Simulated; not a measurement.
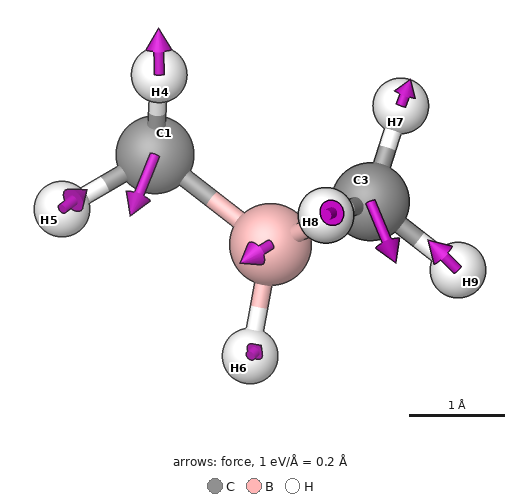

Starting geometry of C2H6B (multiplicity 2) with the computed forces as purple arrows. The picture is a ball-and-stick view, seen at a tilt.

The run was meant to prepare an end point of a later path (inversion) calculation, from a guessed geometry; whether the relaxed structure still is that end point isn't judged here.

The calculation used an electronic-structure code, UKS B3LYP/STO-3G. Settings: collinear spin; force threshold 0.015 eV/Å; at most 40 steps.

**Is this structure relaxed? If not, where do the atoms go?**

It isn't relaxed: the largest force vector, on C atoms, is 3.66 eV/Å. The final displacements follow the starting forces only in part (cosine between the two patterns 0.31). An H atom moves most after the best rigid fit: 0.71 Å. Largest moves by element: H 0.71 Å, B 0.48 Å, C 0.20 Å. Some distances before and after: C–H 1.167 → 1.102 Å, C–H 1.056 → 1.102 Å, B–C 1.555 → 1.528 Å, B–H 1.198 → 1.175 Å. Among the angles between lasting bonds that change: B–C–H 109.0° → 123.5°, B–C–H 111.6° → 123.2°, H–C–H 106.5° → 113.3°. After 13 accepted moves (15 points after the start) the energy has fallen by 28.1 kcal/mol. Largest force component: 2.7 eV/Å at the start, 0.013 eV/Å at the end. The line search rejected the trial steps at points 8, 11 of the run, counted from 0. The forces were under the threshold at step 12 (counted from 0), but the run went on from there. The run took 20 s on 1 thread of Arm Neoverse V2 (shared host), peak memory 0.17 GiB.

Limits of the set-up: STO-3G is a minimal basis, so the numbers are rough.
